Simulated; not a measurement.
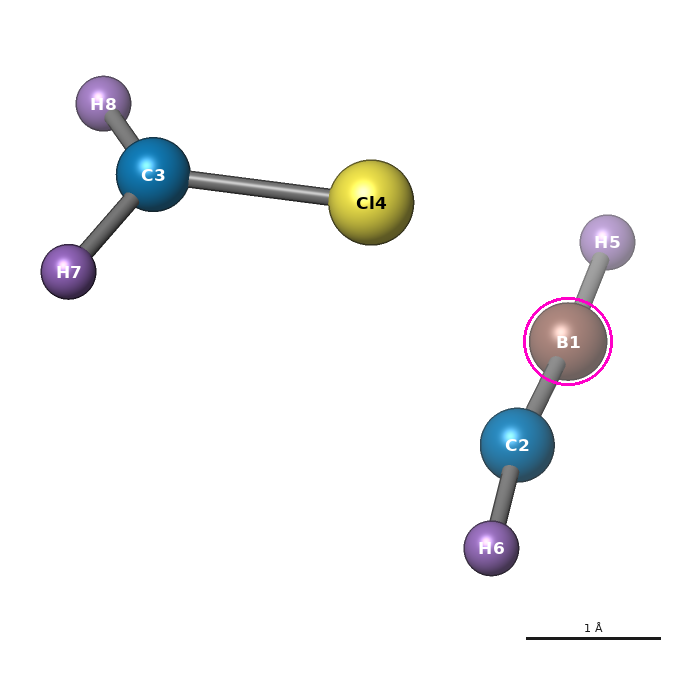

Orthographic view. Depth is shown by fading: the farther an atom, the more it takes the colour of the background. Computed geometry: PBE-D4/def2-SVP optimisation. No frequency run is at hand to confirm it as a minimum.

Q: Name the neighbours of the circled atom.

A: The circled atom is B1; it is bonded to C2, H5.

Q: Which atom is farthest from the viewer?

A: H5, 2.0 Å behind the mean position.

Q: Which two atoms are farthest apart in space?

A: H5 and H7, 5.18 Å.

Q: Of C3 and H8, which is nearer the viewer?

A: C3; the bond to H8 points away from the viewer, so it looks shorter than its 1.10 Å.

Timing: the calculation behind this (8 atoms in its input) took 44 s (wall time) on 2 threads of Intel Xeon 6975P-C. The host was shared with other jobs. The program was a development build.
